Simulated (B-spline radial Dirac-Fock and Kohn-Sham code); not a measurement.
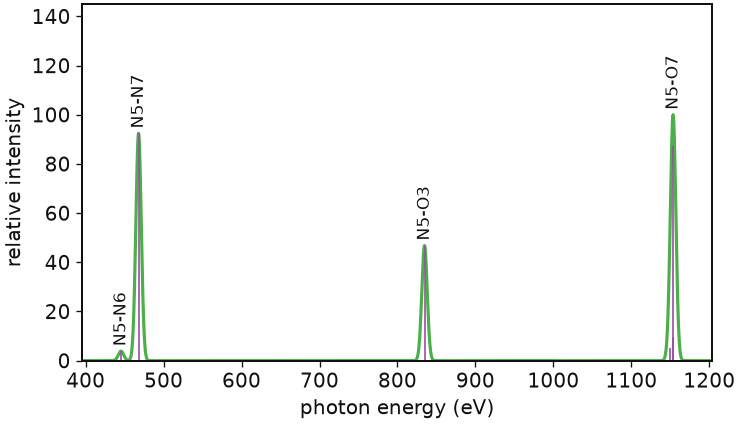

X-ray emission lines that fill an N5 (4d5/2) hole, broadened by a Gaussian of 8.2 eV full width. Multiplet splitting by the open shell is left out. The figure is for rutherfordium in charge state +7 (Rf⁷⁺) ([Rn] 5f11). Level of theory: independent-particle rates on relativistic LDA orbitals of the hole state (multipoles to L = 3), energies from Dirac–Fock ΔSCF; calculated with a radial B-spline solver. Widths ruled by Coster–Kronig decay come out up to twice the measured ones in this model.

> What multipole carries the N5-O5 line?

E2; it is forbidden as an electric dipole and holds 0.026 % of the emission.

> What are the natural width, lifetime and fluorescence yield of the N5 hole?

Width 5.46 eV, lifetime 0.121 fs, fluorescence yield 0.00149.
